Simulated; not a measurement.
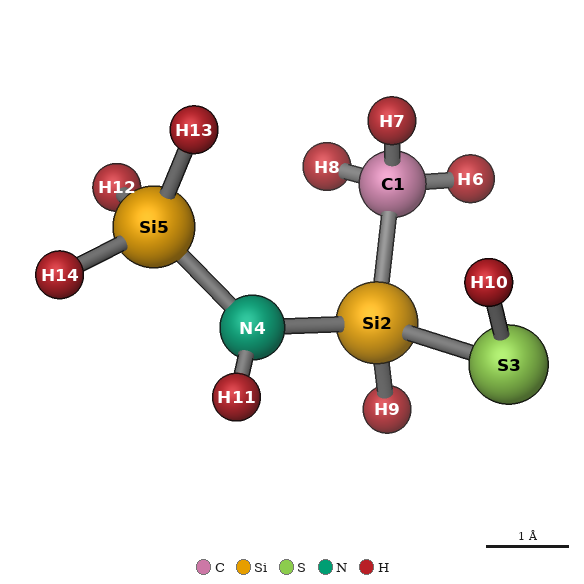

The atoms are numbered. The computed structure is the end point of a PBE0-D4/def2-TZVP optimisation. No frequency run is at hand to confirm it as a minimum.

How are the neighbours of atom 1 arranged?

C1 has 4 neighbours (Si2 at 1.86, H6 at 1.09, H7 at 1.09, H8 at 1.09 Å); the arrangement is tetrahedral.

What is the geometry at Si5?

Si5 has 4 neighbours (N4 at 1.73, H12 at 1.49, H13 at 1.49, H14 at 1.49 Å); the arrangement is tetrahedral.

How are the neighbours of atom 4 arranged?

N4 has 3 neighbours (Si2 at 1.72, Si5 at 1.73, H11 at 1.01 Å); the arrangement is trigonal planar.

What is the geometry at S3?

S3 has 2 neighbours (Si2 at 2.14, H10 at 1.34 Å); the arrangement is bent.

What is the dihedral angle C1–Si2–N4–Si5?

0° in size, that is syn (eclipsed).

Time and hardware: the PBE0-D4/def2-TZVP relaxation behind this (14 atoms in its input) took 82 s of wall time on one NVIDIA H100 GPU, with 2 threads of AMD EPYC 7R13. The host and GPU were shared, so the time is rough. The program was a development build.
